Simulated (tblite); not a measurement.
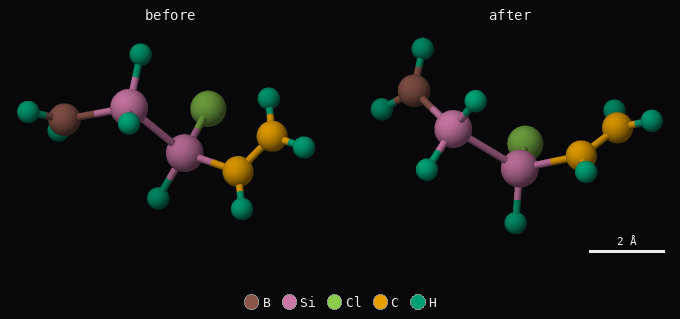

The structure of C2H8BClSi2 before (left) and after (right) a relaxation, at one scale.

The picture is a ball-and-stick view, seen from a free direction.

Method: GFN2-xTB geometry optimisation, gas phase (tblite 0.8.0). 

What changed between the two?

An H atom moves most after the best rigid fit: 2.38 Å. By element the largest moves are H 2.38 Å, Cl 1.12 Å, B 0.84 Å, Si 0.76 Å, C 0.61 Å. Near-neighbour distances that change, for instance: Si–Si 2.260 → 2.345 Å, C–Si 1.834 → 1.885 Å, Cl–Si 2.095 → 2.050 Å, C–H 1.102 → 1.080 Å. Among the angles between lasting bonds that change: Si–Si–H 105.8° → 115.9°, Cl–Si–H 113.5° → 104.0°, Si–C–C 116.2° → 125.5°. Among other motions, groups turn about Si–Si by about 80°, B–Si by about 65°, C–Si by about 35°. Over 220 geometry steps the energy falls by 0.501 eV.

The GFN2-xTB geometry optimisation behind this (14 atoms in its input) took 2.9 s of wall time on one thread of Arm Neoverse N1, with a peak memory of 0.18 GiB. The host was shared, so the time is rough.
